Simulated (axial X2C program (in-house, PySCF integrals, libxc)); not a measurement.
**Relativistic diatomic calculation, with input and output: RfNa⁺**

- system: RfNa⁺, single determinant with Ω = 3.
- method: BLYP, two-component X2C with atomic mean-field Coulomb and Gaunt terms, Rf dyall-cv3z, Na dyall-cv3z (cores contracted) (axial X2C program (in-house, PySCF integrals, libxc))

## Input file
```
{"zs": [104, 11], "q": 1, "bas": ["dyall-cv3z", "dyall-cv3z"], "levels": ["PBE0", "HF", "BLYP"], "cc": true, "r0": 3.12, "thr": -1.0, "nmax": 90, "npts": 10, "nst": 2, "ntry": 6}
```

The line is the task of a batch: nuclear charges, charge, bases, the levels to run, a first guess of the distance and further settings. This report covers BLYP with spin-orbit coupling. The log is that of the reference distance 3.519 Å.

Launched within a batch (the task file carries these settings):
```bash
python <driver script> task.json out
```

## Output
```
two-component X2C + atomic mean field  BLYP
basis functions 294  fitting functions 1287  grid points 5087
iter        total energy     max residual
   1     -38805.260786822     8.96e-01
   2     -38805.269070960     1.65e-02
   3     -38805.269491081     2.24e-01
   4     -38805.271428786     1.17e-02
   5     -38805.271448780     4.48e-03
   6     -38805.271461084     2.82e-03
   7     -38805.271465526     2.25e-03
   8     -38805.271468509     2.79e-04
   9     -38805.271468921     8.65e-05
  10     -38805.271469142     1.81e-04
  11     -38805.271469158     4.49e-05
  12     -38805.271469159     2.14e-05
  13     -38805.271469160     5.06e-06
converged
one-electron -52691.57806785  Coulomb 14398.06073167  exact exchange 0.00000000  xc functional -636.22166890  nuclear repulsion 172.03146612  atomic mean-field constant -47.56393020
```

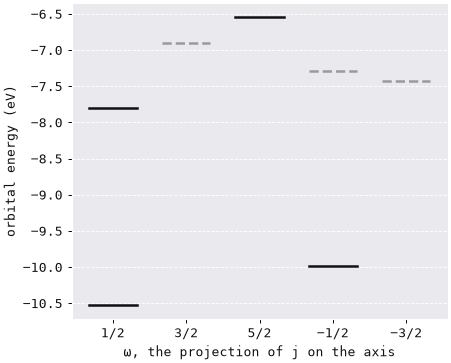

Orbital energies near the frontier at 3.52 Å, filled (solid) and empty (dashed). The highest filled spinor (5/2; 100 % Rf d) lies at −6.55 eV, the lowest empty one (−3/2; 100 % Rf d) at −7.43 eV.

## What the run reported

- outcome: not converged in a step after the SCF shown
- hardware: 1 thread of INTEL XEON PLATINUM @ 2.30GHz (Emerald Rapids), 24 GiB of memory available, shared host
- wall time: 2.4 s
- peak memory: 0.65 GiB

## Diagnosis

The SCF whose log is shown converged, but a later step did not. The run therefore gave no full result.
